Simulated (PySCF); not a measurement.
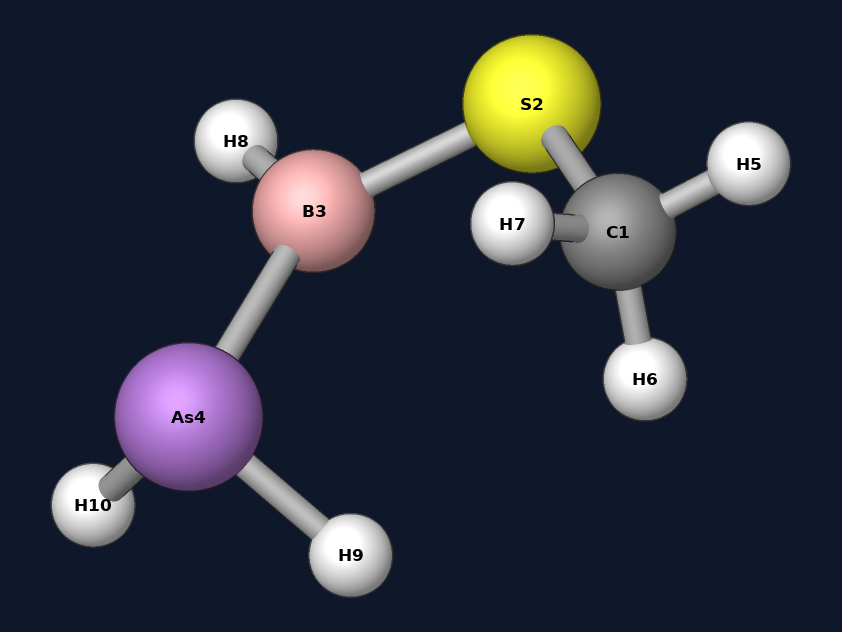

The questions are on isotropic NMR shieldings of the H atoms. The computed structure is the end point of a GFN2-xTB optimisation. No frequency run is at hand to confirm it as a minimum. Level of theory: GIAO PBE0/pcSseg-1 NMR shielding, non-relativistic, gas phase (PySCF 2.14.0).

List the isotropic NMR shieldings of the H atoms.

```csv
atom,σ (ppm)
H5,29.27
H6,29.23
H7,29.35
H8,23.30
H9,28.98
H10,28.89
```

The geometry is semi-empirical. Around As, B such bond lengths and angles can be off by a tenth of an ångström or more and by several degrees, and values that hang on the shape move with them.

Run time: the PBE0/pcSseg-1 NMR shielding run behind this (10 atoms in its input) took 22 s of wall time on one thread of Intel Xeon Platinum 8488C, with a peak memory of 0.65 GiB. The host was shared with other jobs.
